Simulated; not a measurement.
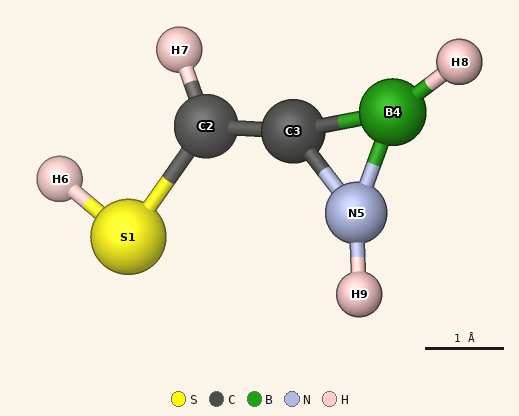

Fig. 1: The starting structure (ball-and-stick view, seen at a tilt; atoms are numbered from 1 in the order of the input).

## C$_{2}$H$_{4}$BNS: molecular dynamics (part 1 of 2)

- system: C$_{2}$H$_{4}$BNS
- method: RKS BLYP/STO-3G

It belongs to a series of runs on one base structure; here: dynamics from the start. Figures and captions count atoms from 1; the log counts them from 0 in places.

The input:
```yaml
crystal:
  periodic: [false, false, false]
  atoms:
    - { symbol: S, position_ang: [-1.261106, 1.254675, 1.526914] }
    - { symbol: C, position_ang: [0.218877, 0.899158, 0.553974] }
    - { symbol: C, position_ang: [0.357998, -0.163824, -0.266489] }
    - { symbol: B, position_ang: [0.806891, -1.240677, -1.257278] }
    - { symbol: "N", position_ang: [-0.458426, -1.336499, -0.693179] }
    - { symbol: H, position_ang: [-0.754833, 2.424207, 2.043443] }
    - { symbol: H, position_ang: [1.059503, 1.608274, 0.650796] }
    - { symbol: H, position_ang: [1.546142, -1.757226, -2.004754] }
    - { symbol: H, position_ang: [-1.426446, -1.734288, -0.570527] }
basis:
  gaussian: { orbitals: STO-3G }
hamiltonian:
  xc: blyp
md:
  timestep: 0.5
  n_steps: 100
  ensemble: nvt_nose_hoover
  temperature: 1000.0
  initial_velocities: maxwell_boltzmann
  seed: 211544
  nose_hoover: { tau: 100.0, chain_length: 3 }
  temperature_schedule:
    - { n_steps: 25, end_temperature: 1000.0 }
    - { n_steps: 75, end_temperature: 10.0 }
scf:
  lower_state_search: "off"
```

Hardware: 1 thread of Arm Neoverse N1, 24 GiB of memory available, shared host.

Run as:
```bash
dft run input.yaml --threads 1 --pin off --max-ram 2048MiB --backend cpu --events-out ev --progress --plain --runs-dir out
```

Log:
```
Engine: dft, aarch64-unknown-linux-gnu
Functional definition: BLYP
  parameter beta = 0.0042
  parameter a = 0.04918
  parameter b = 0.132
  parameter c = 0.2533
  parameter d = 0.349
  exchange = b88_x(beta = beta)
  correlation = lyp_c(a = a, b = b, c = c, d = d)
these checks for a lower state are left out or cut short: stability, starts, cluster_reference, orbital_swaps, neighbouring_geometries, increment
473 factors; integrals over basis functions are off by at most 1.5e-5 eV
mean field evaluation 1: about -14961.3684 eV, gradient 1.1e1 eV
mean field evaluation 2: about -14960.6828 eV, gradient 1.9e1 eV
mean field evaluation 4: about -14961.7791 eV, gradient 2.5e0 eV
mean field evaluation 8: about -14961.6600 eV, gradient 3.2e-2 eV
mean field -14961.66000544 eV, -549.8308638225 hartree, gradient 7.6e-6 eV, S^2 0.000000; 0 other end points of the search recorded, 0 dependent functions left out
the calculation of the forces begins
reference -14961.66026454 eV, -549.8308733443 hartree; 22, 22 occupied and 11, 11 virtual orbitals, 473 factors
md step     0: t =     0.00 fs  T =  1000.0 K (target 1000.0 K)  F+E_penalty+E_count = -14961.66000544 eV  E_kin = 0.904820 eV  conserved = -14960.75518545 eV  (13 SCF iters)
these checks for a lower state are left out or cut short: stability, starts, cluster_reference, orbital_swaps, neighbouring_geometries, increment
473 factors; integrals over basis functions are off by at most 1.5e-5 eV
mean field evaluation 16: about -14961.7721 eV, gradient 9.2e-1 eV
mean field -14961.63771955 eV, -549.8300448310 hartree, gradient 1.4e-6 eV, S^2 0.000000; 0 other end points of the search recorded, 0 dependent functions left out
the calculation of the forces begins
reference -14961.63797878 eV, -549.8300543577 hartree; 22, 22 occupied and 11, 11 virtual orbitals, 473 factors
md step     1: t =     0.50 fs  T =   975.7 K (target 1000.0 K)  F+E_penalty+E_count = -14961.63771955 eV  E_kin = 0.882817 eV  conserved = -14960.75490309 eV  (20 SCF iters)
[... from here on the SCF iterations and repeated set-up lines of each step are left out, up to the last step ...]
md step     2: t =     1.00 fs  T =   909.5 K (target 1000.0 K)  F+E_penalty+E_count = -14961.57674806 eV  E_kin = 0.822935 eV  conserved = -14960.75381480 eV  (20 SCF iters)
md step     3: t =     1.50 fs  T =   820.5 K (target 1000.0 K)  F+E_penalty+E_count = -14961.49464528 eV  E_kin = 0.742408 eV  conserved = -14960.75224358 eV  (20 SCF iters)
md step     4: t =     2.00 fs  T =   735.4 K (target 1000.0 K)  F+E_penalty+E_count = -14961.41615422 eV  E_kin = 0.665380 eV  conserved = -14960.75079136 eV  (20 SCF iters)
md step     5: t =     2.50 fs  T =   678.4 K (target 1000.0 K)  F+E_penalty+E_count = -14961.36387367 eV  E_kin = 0.613819 eV  conserved = -14960.75008970 eV  (20 SCF iters)
md step     6: t =     3.00 fs  T =   661.3 K (target 1000.0 K)  F+E_penalty+E_count = -14961.34874184 eV  E_kin = 0.598394 eV  conserved = -14960.75040966 eV  (20 SCF iters)
md step     7: t =     3.50 fs  T =   679.2 K (target 1000.0 K)  F+E_penalty+E_count = -14961.36595927 eV  E_kin = 0.614573 eV  conserved = -14960.75148536 eV  (20 SCF iters)
md step     8: t =     4.00 fs  T =   714.2 K (target 1000.0 K)  F+E_penalty+E_count = -14961.39884128 eV  E_kin = 0.646245 eV  conserved = -14960.75274386 eV  (20 SCF iters)
md step     9: t =     4.50 fs  T =   744.8 K (target 1000.0 K)  F+E_penalty+E_count = -14961.42738969 eV  E_kin = 0.673907 eV  conserved = -14960.75368984 eV  (20 SCF iters)
md step    10: t =     5.00 fs  T =   754.0 K (target 1000.0 K)  F+E_penalty+E_count = -14961.43604542 eV  E_kin = 0.682227 eV  conserved = -14960.75409675 eV  (20 SCF iters)
md step    11: t =     5.50 fs  T =   733.8 K (target 1000.0 K)  F+E_penalty+E_count = -14961.41759275 eV  E_kin = 0.663989 eV  conserved = -14960.75396052 eV  (20 SCF iters)
md step    12: t =     6.00 fs  T =   685.9 K (target 1000.0 K)  F+E_penalty+E_count = -14961.37358643 eV  E_kin = 0.620640 eV  conserved = -14960.75338611 eV  (20 SCF iters)
md step    13: t =     6.50 fs  T =   619.8 K (target 1000.0 K)  F+E_penalty+E_count = -14961.31281289 eV  E_kin = 0.560800 eV  conserved = -14960.75253895 eV  (20 SCF iters)
md step    14: t =     7.00 fs  T =   549.9 K (target 1000.0 K)  F+E_penalty+E_count = -14961.24859285 eV  E_kin = 0.497565 eV  conserved = -14960.75164092 eV  (20 SCF iters)
md step    15: t =     7.50 fs  T =   491.7 K (target 1000.0 K)  F+E_penalty+E_count = -14961.19515891 eV  E_kin = 0.444926 eV  conserved = -14960.75093414 eV  (20 SCF iters)
md step    16: t =     8.00 fs  T =   457.5 K (target 1000.0 K)  F+E_penalty+E_count = -14961.16376902 eV  E_kin = 0.413962 eV  conserved = -14960.75059939 eV  (20 SCF iters)
md step    17: t =     8.50 fs  T =   453.1 K (target 1000.0 K)  F+E_penalty+E_count = -14961.15980729 eV  E_kin = 0.409999 eV  conserved = -14960.75069968 eV  (21 SCF iters)
md step    18: t =     9.00 fs  T =   476.9 K (target 1000.0 K)  F+E_penalty+E_count = -14961.18173203 eV  E_kin = 0.431540 eV  conserved = -14960.75119563 eV  (21 SCF iters)
md step    19: t =     9.50 fs  T =   520.4 K (target 1000.0 K)  F+E_penalty+E_count = -14961.22171000 eV  E_kin = 0.470864 eV  conserved = -14960.75198196 eV  (21 SCF iters)
md step    20: t =    10.00 fs  T =   570.1 K (target 1000.0 K)  F+E_penalty+E_count = -14961.26741187 eV  E_kin = 0.515815 eV  conserved = -14960.75289022 eV  (21 SCF iters)
md step    21: t =    10.50 fs  T =   610.8 K (target 1000.0 K)  F+E_penalty+E_count = -14961.30482918 eV  E_kin = 0.552620 eV  conserved = -14960.75368329 eV  (21 SCF iters)
md step    22: t =    11.00 fs  T =   629.6 K (target 1000.0 K)  F+E_penalty+E_count = -14961.32207029 eV  E_kin = 0.569656 eV  conserved = -14960.75409049 eV  (21 SCF iters)
md step    23: t =    11.50 fs  T =   620.6 K (target 1000.0 K)  F+E_penalty+E_count = -14961.31352504 eV  E_kin = 0.561518 eV  conserved = -14960.75389679 eV  (21 SCF iters)
md step    24: t =    12.00 fs  T =   588.0 K (target 1000.0 K)  F+E_penalty+E_count = -14961.28299662 eV  E_kin = 0.532033 eV  conserved = -14960.75307063 eV  (21 SCF iters)
md step    25: t =    12.50 fs  T =   546.3 K (target 1000.0 K)  F+E_penalty+E_count = -14961.24384578 eV  E_kin = 0.494279 eV  conserved = -14960.75188759 eV  (21 SCF iters)
md step    26: t =    13.00 fs  T =   515.1 K (target 993.4 K)  F+E_penalty+E_count = -14961.21447970 eV  E_kin = 0.466105 eV  conserved = -14960.75090764 eV  (21 SCF iters)
md step    27: t =    13.50 fs  T =   510.5 K (target 980.2 K)  F+E_penalty+E_count = -14961.20981015 eV  E_kin = 0.461877 eV  conserved = -14960.75068187 eV  (20 SCF iters)
md step    28: t =    14.00 fs  T =   535.8 K (target 967.0 K)  F+E_penalty+E_count = -14961.23313158 eV  E_kin = 0.484775 eV  conserved = -14960.75133644 eV  (21 SCF iters)
md step    29: t =    14.50 fs  T =   580.4 K (target 953.8 K)  F+E_penalty+E_count = -14961.27432396 eV  E_kin = 0.525113 eV  conserved = -14960.75244877 eV  (20 SCF iters)
md step    30: t =    15.00 fs  T =   625.8 K (target 940.6 K)  F+E_penalty+E_count = -14961.31606126 eV  E_kin = 0.566211 eV  conserved = -14960.75337783 eV  (21 SCF iters)
md step    31: t =    15.50 fs  T =   655.9 K (target 927.4 K)  F+E_penalty+E_count = -14961.34334776 eV  E_kin = 0.593480 eV  conserved = -14960.75371275 eV  (21 SCF iters)
md step    32: t =    16.00 fs  T =   663.8 K (target 914.2 K)  F+E_penalty+E_count = -14961.34989561 eV  E_kin = 0.600621 eV  conserved = -14960.75345555 eV  (21 SCF iters)
md step    33: t =    16.50 fs  T =   652.1 K (target 901.0 K)  F+E_penalty+E_count = -14961.33845059 eV  E_kin = 0.590071 eV  conserved = -14960.75290420 eV  (21 SCF iters)
md step    34: t =    17.00 fs  T =   628.9 K (target 887.8 K)  F+E_penalty+E_count = -14961.31659239 eV  E_kin = 0.569052 eV  conserved = -14960.75240770 eV  (21 SCF iters)
md step    35: t =    17.50 fs  T =   601.9 K (target 874.6 K)  F+E_penalty+E_count = -14961.29157442 eV  E_kin = 0.544615 eV  conserved = -14960.75216397 eV  (21 SCF iters)
md step    36: t =    18.00 fs  T =   575.4 K (target 861.4 K)  F+E_penalty+E_count = -14961.26726679 eV  E_kin = 0.520651 eV  conserved = -14960.75215149 eV  (21 SCF iters)
md step    37: t =    18.50 fs  T =   550.3 K (target 848.2 K)  F+E_penalty+E_count = -14961.24429353 eV  E_kin = 0.497949 eV  conserved = -14960.75220548 eV  (21 SCF iters)
md step    38: t =    19.00 fs  T =   526.5 K (target 835.0 K)  F+E_penalty+E_count = -14961.22232251 eV  E_kin = 0.476343 eV  conserved = -14960.75215972 eV  (21 SCF iters)
md step    39: t =    19.50 fs  T =   505.0 K (target 821.8 K)  F+E_penalty+E_count = -14961.20243756 eV  E_kin = 0.456973 eV  conserved = -14960.75196020 eV  (21 SCF iters)
md step    40: t =    20.00 fs  T =   489.6 K (target 808.6 K)  F+E_penalty+E_count = -14961.18788543 eV  E_kin = 0.442992 eV  conserved = -14960.75170105 eV  (21 SCF iters)
md step    41: t =    20.50 fs  T =   484.3 K (target 795.4 K)  F+E_penalty+E_count = -14961.18264507 eV  E_kin = 0.438192 eV  conserved = -14960.75157625 eV  (22 SCF iters)
md step    42: t =    21.00 fs  T =   491.0 K (target 782.2 K)  F+E_penalty+E_count = -14961.18855762 eV  E_kin = 0.444241 eV  conserved = -14960.75176385 eV  (22 SCF iters)
md step    43: t =    21.50 fs  T =   506.5 K (target 769.0 K)  F+E_penalty+E_count = -14961.20276434 eV  E_kin = 0.458261 eV  conserved = -14960.75229093 eV  (22 SCF iters)
md step    44: t =    22.00 fs  T =   522.3 K (target 755.8 K)  F+E_penalty+E_count = -14961.21742482 eV  E_kin = 0.472606 eV  conserved = -14960.75296561 eV  (22 SCF iters)
md step    45: t =    22.50 fs  T =   528.0 K (target 742.6 K)  F+E_penalty+E_count = -14961.22266634 eV  E_kin = 0.477745 eV  conserved = -14960.75344207 eV  (22 SCF iters)
md step    46: t =    23.00 fs  T =   516.4 K (target 729.4 K)  F+E_penalty+E_count = -14961.21173010 eV  E_kin = 0.467216 eV  conserved = -14960.75341360 eV  (22 SCF iters)
md step    47: t =    23.50 fs  T =   488.3 K (target 716.2 K)  F+E_penalty+E_count = -14961.18541045 eV  E_kin = 0.441841 eV  conserved = -14960.75284102 eV  (22 SCF iters)
md step    48: t =    24.00 fs  T =   453.2 K (target 703.0 K)  F+E_penalty+E_count = -14961.15249224 eV  E_kin = 0.410079 eV  conserved = -14960.75204020 eV  (22 SCF iters)
md step    49: t =    24.50 fs  T =   423.9 K (target 689.8 K)  F+E_penalty+E_count = -14961.12503755 eV  E_kin = 0.383511 eV  conserved = -14960.75149170 eV  (21 SCF iters)
md step    50: t =    25.00 fs  T =   409.1 K (target 676.6 K)  F+E_penalty+E_count = -14961.11136288 eV  E_kin = 0.370184 eV  conserved = -14960.75147326 eV  (21 SCF iters)
md step    51: t =    25.50 fs  T =   409.7 K (target 663.4 K)  F+E_penalty+E_count = -14961.11190961 eV  E_kin = 0.370663 eV  conserved = -14960.75187166 eV  (21 SCF iters)
md step    52: t =    26.00 fs  T =   419.2 K (target 650.2 K)  F+E_penalty+E_count = -14961.12069387 eV  E_kin = 0.379305 eV  conserved = -14960.75235616 eV  (22 SCF iters)
md step    53: t =    26.50 fs  T =   429.6 K (target 637.0 K)  F+E_penalty+E_count = -14961.13002514 eV  E_kin = 0.388676 eV  conserved = -14960.75267416 eV  (22 SCF iters)
md step    54: t =    27.00 fs  T =   434.7 K (target 623.8 K)  F+E_penalty+E_count = -14961.13436642 eV  E_kin = 0.393302 eV  conserved = -14960.75276113 eV  (22 SCF iters)
md step    55: t =    27.50 fs  T =   432.1 K (target 610.6 K)  F+E_penalty+E_count = -14961.13159101 eV  E_kin = 0.391000 eV  conserved = -14960.75266562 eV  (22 SCF iters)
md step    56: t =    28.00 fs  T =   422.7 K (target 597.4 K)  F+E_penalty+E_count = -14961.12248993 eV  E_kin = 0.382485 eV  conserved = -14960.75245920 eV  (22 SCF iters)
md step    57: t =    28.50 fs  T =   409.3 K (target 584.2 K)  F+E_penalty+E_count = -14961.10976680 eV  E_kin = 0.370384 eV  conserved = -14960.75221155 eV  (22 SCF iters)
md step    58: t =    29.00 fs  T =   395.9 K (target 571.0 K)  F+E_penalty+E_count = -14961.09698751 eV  E_kin = 0.358200 eV  conserved = -14960.75198555 eV  (22 SCF iters)
md step    59: t =    29.50 fs  T =   386.1 K (target 557.8 K)  F+E_penalty+E_count = -14961.08758290 eV  E_kin = 0.349315 eV  conserved = -14960.75182957 eV  (22 SCF iters)
md step    60: t =    30.00 fs  T =   382.6 K (target 544.6 K)  F+E_penalty+E_count = -14961.08406143 eV  E_kin = 0.346223 eV  conserved = -14960.75176341 eV  (22 SCF iters)
md step    61: t =    30.50 fs  T =   387.0 K (target 531.4 K)  F+E_penalty+E_count = -14961.08763888 eV  E_kin = 0.350154 eV  conserved = -14960.75177899 eV  (22 SCF iters)
md step    62: t =    31.00 fs  T =   399.1 K (target 518.2 K)  F+E_penalty+E_count = -14961.09827954 eV  E_kin = 0.361094 eV  conserved = -14960.75186193 eV  (22 SCF iters)
md step    63: t =    31.50 fs  T =   417.7 K (target 505.0 K)  F+E_penalty+E_count = -14961.11484665 eV  E_kin = 0.377904 eV  conserved = -14960.75202066 eV  (21 SCF iters)
md step    64: t =    32.00 fs  T =   440.1 K (target 491.8 K)  F+E_penalty+E_count = -14961.13496950 eV  E_kin = 0.398182 eV  conserved = -14960.75229196 eV  (22 SCF iters)
md step    65: t =    32.50 fs  T =   461.8 K (target 478.6 K)  F+E_penalty+E_count = -14961.15459068 eV  E_kin = 0.417852 eV  conserved = -14960.75269335 eV  (22 SCF iters)
md step    66: t =    33.00 fs  T =   476.6 K (target 465.4 K)  F+E_penalty+E_count = -14961.16790816 eV  E_kin = 0.431198 eV  conserved = -14960.75313462 eV  (22 SCF iters)
md step    67: t =    33.50 fs  T =   478.0 K (target 452.2 K)  F+E_penalty+E_count = -14961.16894185 eV  E_kin = 0.432473 eV  conserved = -14960.75337104 eV  (22 SCF iters)
md step    68: t =    34.00 fs  T =   463.6 K (target 439.0 K)  F+E_penalty+E_count = -14961.15521030 eV  E_kin = 0.419466 eV  conserved = -14960.75311692 eV  (22 SCF iters)
md step    69: t =    34.50 fs  T =   439.0 K (target 425.8 K)  F+E_penalty+E_count = -14961.13167533 eV  E_kin = 0.397173 eV  conserved = -14960.75232540 eV  (22 SCF iters)
md step    70: t =    35.00 fs  T =   417.6 K (target 412.6 K)  F+E_penalty+E_count = -14961.11096842 eV  E_kin = 0.377828 eV  conserved = -14960.75139007 eV  (22 SCF iters)
md step    71: t =    35.50 fs  T =   414.4 K (target 399.4 K)  F+E_penalty+E_count = -14961.10728030 eV  E_kin = 0.374989 eV  conserved = -14960.75095602 eV  (22 SCF iters)
md step    72: t =    36.00 fs  T =   436.1 K (target 386.2 K)  F+E_penalty+E_count = -14961.12690427 eV  E_kin = 0.394606 eV  conserved = -14960.75138662 eV  (21 SCF iters)
md step    73: t =    36.50 fs  T =   475.4 K (target 373.0 K)  F+E_penalty+E_count = -14961.16301160 eV  E_kin = 0.430126 eV  conserved = -14960.75242620 eV  (21 SCF iters)
md step    74: t =    37.00 fs  T =   515.0 K (target 359.8 K)  F+E_penalty+E_count = -14961.19937043 eV  E_kin = 0.465959 eV  conserved = -14960.75343677 eV  (21 SCF iters)
md step    75: t =    37.50 fs  T =   537.6 K (target 346.6 K)  F+E_penalty+E_count = -14961.21976453 eV  E_kin = 0.486389 eV  conserved = -14960.75390607 eV  (21 SCF iters)
md step    76: t =    38.00 fs  T =   534.0 K (target 333.4 K)  F+E_penalty+E_count = -14961.21588671 eV  E_kin = 0.483204 eV  conserved = -14960.75371435 eV  (21 SCF iters)
md step    77: t =    38.50 fs  T =   506.2 K (target 320.2 K)  F+E_penalty+E_count = -14961.18957096 eV  E_kin = 0.458020 eV  conserved = -14960.75305597 eV  (21 SCF iters)
md step    78: t =    39.00 fs  T =   464.0 K (target 307.0 K)  F+E_penalty+E_count = -14961.15017831 eV  E_kin = 0.419882 eV  conserved = -14960.75223065 eV  (21 SCF iters)
md step    79: t =    39.50 fs  T =   421.0 K (target 293.8 K)  F+E_penalty+E_count = -14961.11010290 eV  E_kin = 0.380925 eV  conserved = -14960.75149275 eV  (22 SCF iters)
md step    80: t =    40.00 fs  T =   389.5 K (target 280.6 K)  F+E_penalty+E_count = -14961.08074037 eV  E_kin = 0.352396 eV  conserved = -14960.75100030 eV  (22 SCF iters)
md step    81: t =    40.50 fs  T =   378.0 K (target 267.4 K)  F+E_penalty+E_count = -14961.06984294 eV  E_kin = 0.341989 eV  conserved = -14960.75082583 eV  (22 SCF iters)
md step    82: t =    41.00 fs  T =   389.6 K (target 254.2 K)  F+E_penalty+E_count = -14961.08022042 eV  E_kin = 0.352517 eV  conserved = -14960.75098279 eV  (22 SCF iters)
md step    83: t =    41.50 fs  T =   421.7 K (target 241.0 K)  F+E_penalty+E_count = -14961.10944358 eV  E_kin = 0.381598 eV  conserved = -14960.75144144 eV  (22 SCF iters)
md step    84: t =    42.00 fs  T =   466.5 K (target 227.8 K)  F+E_penalty+E_count = -14961.15032677 eV  E_kin = 0.422127 eV  conserved = -14960.75212545 eV  (22 SCF iters)
```

The BLYP/STO-3G dynamics run behind this (9 atoms in its input) took 3.2 min of wall time on one thread of Arm Neoverse N1. The machine was shared, so the time is rough. The program was a development build.
